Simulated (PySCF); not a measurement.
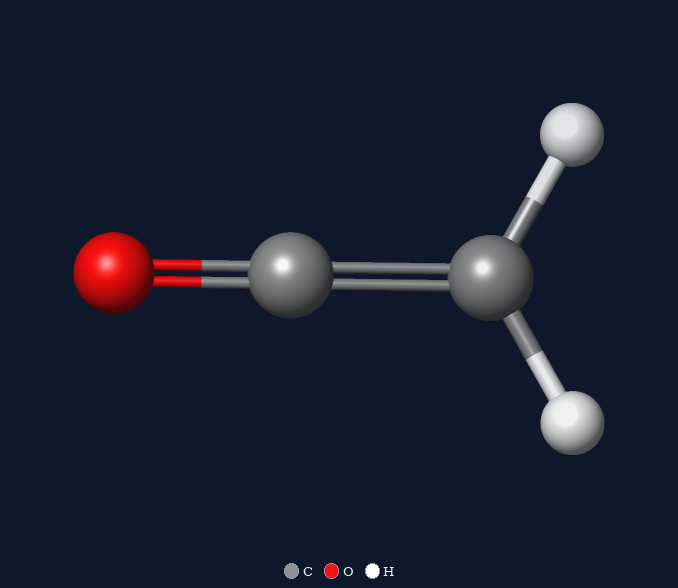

The geometry was computed by an optimisation with PBE0-D3(BJ)/def2-SVP. No frequency run is at hand to confirm it as a minimum.

Give the structural formula.

SMILES: C=C=O

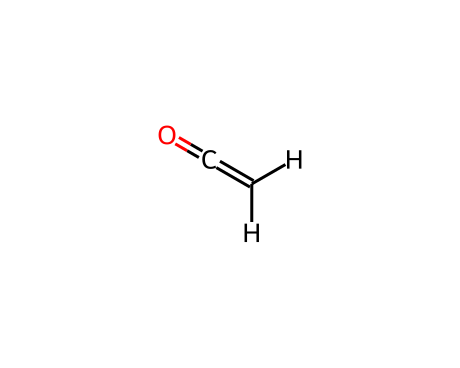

The PBE0-D3(BJ)/def2-SVP geometry optimisation behind this (5 atoms in its input) took 2.7 s of wall time on one thread of Intel Xeon at 2.6 GHz, with a peak memory of 0.27 GiB. The host was shared with other jobs.
